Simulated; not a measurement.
A series of calculations on BH2BrF2

Part 1: Relaxation

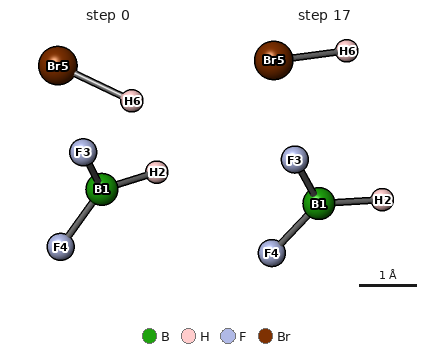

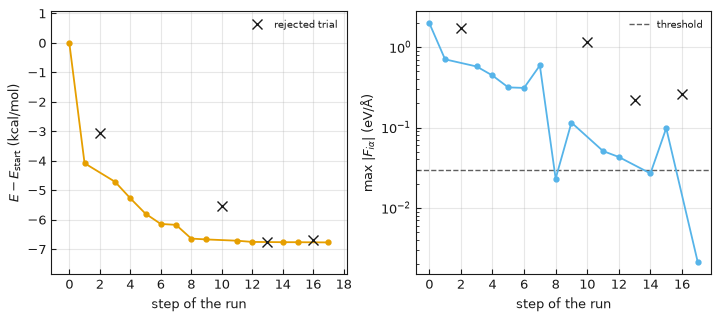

First and last geometry of a relaxation of BH2BrF2, with the history of the run. Style: ball-and-stick. Shown from a free direction.

The run was meant to prepare an end point of a later path (reaction) calculation, from a guessed geometry; whether the relaxed structure still is that end point isn't judged here.

Theory: RHF/def2-SVP.

The input:
```yaml
crystal:
  periodic: [false, false, false]
  atoms:
    - { symbol: B, position_ang: [-0.006098, 0.266278, -0.048246] }
    - { symbol: H, position_ang: [-0.001809, 0.302306, 1.14044] }
    - { symbol: F, position_ang: [1.112517, 0.29209, -0.715643] }
    - { symbol: F, position_ang: [-1.130463, 0.23797, -0.705257] }
    - { symbol: Br, position_ang: [0.101419, -2.750102, 1.149163] }
    - { symbol: H, position_ang: [0.060433, -1.433842, 1.838742] }
basis:
  gaussian: { orbitals: def2-SVP }
hamiltonian:
  xc: hf
relax:
  f_tol: 0.03
  max_steps: 50
output:
  orbitals: {}
```

Command:
```bash
dft run input.yaml --threads 1 --pin off --max-ram 2048MiB --backend cpu --events-out ev --progress --plain --runs-dir out
```

### What do the curves and the structures tell?

It converged. H6 moves most after the best rigid fit: 1.33 Å. Largest moves by element: H 1.33 Å, B 0.38 Å, F 0.22 Å, Br 0.15 Å. Near-neighbour distances that change, for instance: Br5–H6 1.487 → 1.408 Å. After 13 accepted moves (17 points after the start) the energy has fallen by 6.77 kcal/mol. The largest force component goes from 2 to 0.0021 eV/Å. The line search rejected the trial steps at points 2, 10, 13, 16 of the run, counted from 0. The forces were under the threshold at step 8 (counted from 0), but the run went on from there. Cost: 33 s on 1 thread of Arm Neoverse V1, with other jobs on the host, peak memory 0.16 GiB.

Limits of the set-up: Hartree-Fock leaves out electron correlation.

Part 2: Relaxation

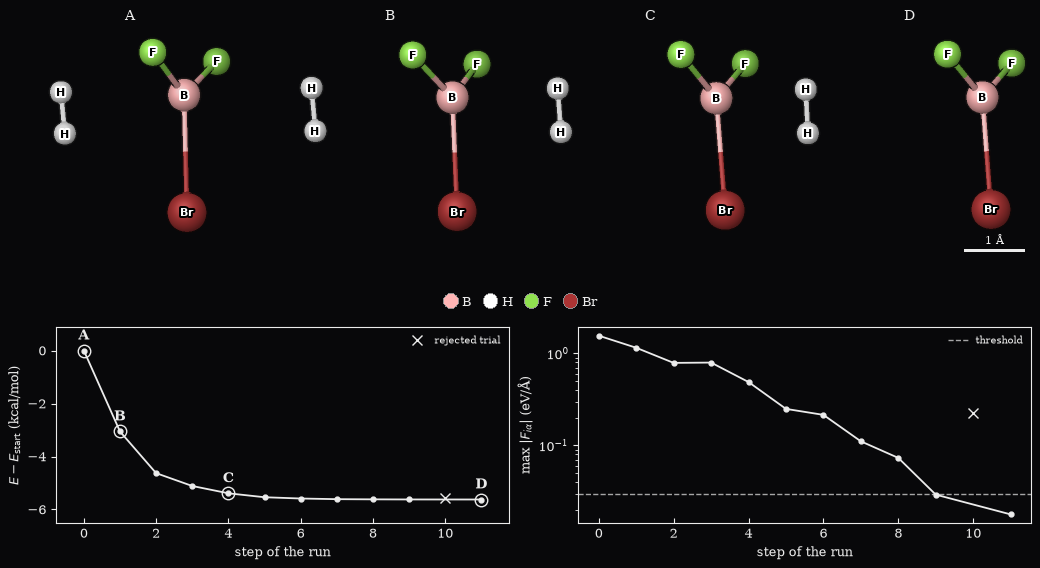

Frames of a relaxation of BH$_{2}$BrF$_{2}$, marked on the history of the run. A ball-and-stick model, seen from a free direction.

The run was meant to prepare an end point of a later path (reaction) calculation, from a guessed geometry; whether the relaxed structure still is that end point isn't judged here.

Computed with RHF/def2-SVP.

Input file:
```yaml
crystal:
  periodic: [false, false, false]
  atoms:
    - { symbol: B, position_ang: [0.02638, -0.557276, -0.348431] }
    - { symbol: H, position_ang: [-0.011741, 0.272097, 1.899564] }
    - { symbol: F, position_ang: [1.131155, 0.079396, -0.560196] }
    - { symbol: F, position_ang: [-1.111682, 0.026167, -0.534088] }
    - { symbol: Br, position_ang: [0.078416, -2.478972, 0.178162] }
    - { symbol: H, position_ang: [0.023473, -0.426713, 2.024189] }
basis:
  gaussian: { orbitals: def2-SVP }
hamiltonian:
  xc: hf
relax:
  f_tol: 0.03
  max_steps: 50
```

Launched with:
```bash
dft run input.yaml --threads 1 --pin off --max-ram 2048MiB --backend cpu --events-out ev --progress --plain --runs-dir out
```

Q: Describe the path.

A: Over 10 accepted moves (11 points after the start) the energy falls by 5.62 kcal/mol. Largest force component: 1.6 eV/Å at the start, 0.018 eV/Å at the end. The line search rejected the trial step at point 10 of the run, counted from 0. The forces were under the threshold at step 9 (counted from 0), but the run went on from there. H6 moves most after the best rigid fit: 0.71 Å. By element the largest moves are H 0.71 Å, Br 0.46 Å, B 0.36 Å, F 0.30 Å. Some distances before and after: B1–Br5 1.993 → 1.912 Å, H2–H6 0.711 → 0.747 Å. The run took 23 s on 1 thread of Arm Neoverse V1, with other jobs on the host, peak memory 0.16 GiB. From step 0 to 1: H and Br atoms move most (0.20 Å), energy −3.06 kcal/mol. From step 1 to 4: H6 moves most (0.28 Å), energy −2.33 kcal/mol. From step 4 to 11: H6 moves most (0.25 Å), energy −0.23 kcal/mol.

```json
{"step": "0", "E − E(0), kcal/mol": "0.00", "largest force component, eV/Å": "1.5613", "note": ""}
{"step": "1", "E − E(0), kcal/mol": "-3.06", "largest force component, eV/Å": "1.1540", "note": ""}
{"step": "2", "E − E(0), kcal/mol": "-4.63", "largest force component, eV/Å": "0.7901", "note": ""}
{"step": "3", "E − E(0), kcal/mol": "-5.11", "largest force component, eV/Å": "0.7964", "note": ""}
{"step": "4", "E − E(0), kcal/mol": "-5.39", "largest force component, eV/Å": "0.4894", "note": ""}
{"step": "5", "E − E(0), kcal/mol": "-5.54", "largest force component, eV/Å": "0.2498", "note": ""}
{"step": "6", "E − E(0), kcal/mol": "-5.59", "largest force component, eV/Å": "0.2150", "note": ""}
{"step": "7", "E − E(0), kcal/mol": "-5.61", "largest force component, eV/Å": "0.1109", "note": ""}
{"step": "8", "E − E(0), kcal/mol": "-5.62", "largest force component, eV/Å": "0.0732", "note": ""}
{"step": "9", "E − E(0), kcal/mol": "-5.62", "largest force component, eV/Å": "0.0292", "note": ""}
{"step": "10", "E − E(0), kcal/mol": "-5.58", "largest force component, eV/Å": "0.2237", "note": "rejected"}
{"step": "11", "E − E(0), kcal/mol": "-5.62", "largest force component, eV/Å": "0.0178", "note": ""}
```

Limits of the set-up: the start holds two separate molecules, 2.4 Å apart at their closest, whose relative position is a soft coordinate and is computed without a dispersion correction; Hartree-Fock leaves out electron correlation.

Part 3: Path

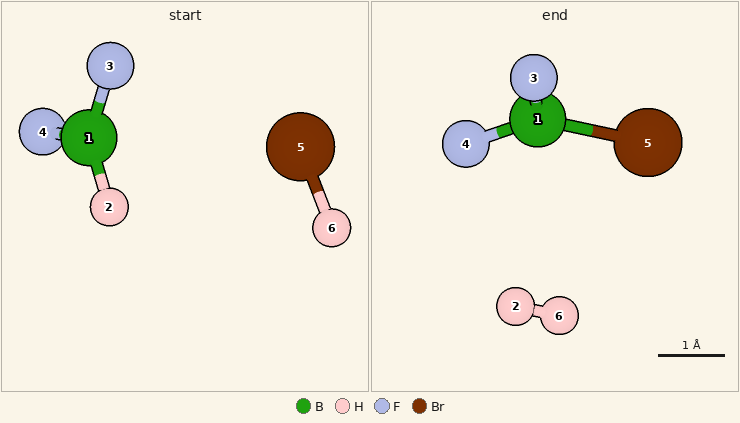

The two relaxed end points of a path for BH2BrF2, made up at the start of BHF2 and HBr. A ball-and-stick model, seen at a tilt.

Level of theory: RHF/def2-SVP.

Run with 7 movable images; climbing image; force threshold 0.05 eV/Å; iteration limit 60.

Start:
```xyz
6

B    -0.0166    0.5850   -0.2513
H    -0.0235    0.9715    0.8731
F     1.1035    0.4171   -0.8968
F    -1.1298    0.3452   -0.8859
Br    0.0975   -2.8722    1.2269
H     0.1048   -2.5319    2.5932
```

End:
```xyz
6

B     0.0199   -0.5905   -0.6876
H    -0.0013    0.3066    2.6346
F     1.1189    0.0924   -0.7699
F    -1.1155    0.0331   -0.7415
Br    0.0731   -2.4923   -0.4957
H     0.0408   -0.4347    2.7195
```

What barrier does the band find between them, and by what path?

Answer. Forward barrier 46.1 kcal/mol, backward barrier 50.2 kcal/mol, with image 4 at the top; the reaction energy is −4.1 kcal/mol. Breaking: B1–H2 (1.19 → 1.32 at the top → 3.44 Å), Br5–H6 (1.41 → 1.73 at the top → 3.82 Å). Forming: B1–Br5 (3.76 → 2.32 at the top → 1.91 Å), H2–H6 (3.90 → 1.01 at the top → 0.75 Å). The band converged in 21 iterations. The largest component of the band force went from 6.3 to 0.022 eV/Å. The climbing image converged on the top of the path. Its vibrational analysis gives one imaginary mode (1343i cm⁻¹), as a transition state must have.

Energies of the converged images:

| image | path (Å) | E (kcal/mol) |
| --- | --- | --- |
| 0 | 0.00 | 0.0 |
| 1 | 0.69 | 0.4 |
| 2 | 1.38 | 2.5 |
| 3 | 2.07 | 12.2 |
| 4 | 2.75 | 46.1 |
| 5 | 3.39 | 15.0 |
| 6 | 4.03 | -0.3 |
| 7 | 4.66 | -3.7 |
| 8 | 5.30 | -4.1 |

The geometry at the top of the path:

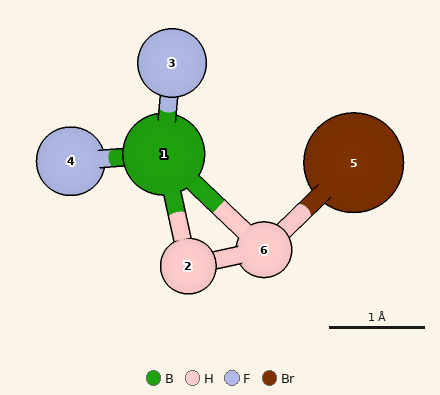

Limits of the set-up: the start holds two separate molecules, 3.8 Å apart at their closest, whose relative position is a soft coordinate and is computed without a dispersion correction; Hartree-Fock leaves out electron correlation.

The run took 3.9 min on 1 thread of Arm Neoverse V1, on a shared host, peak memory 0.16 GiB.
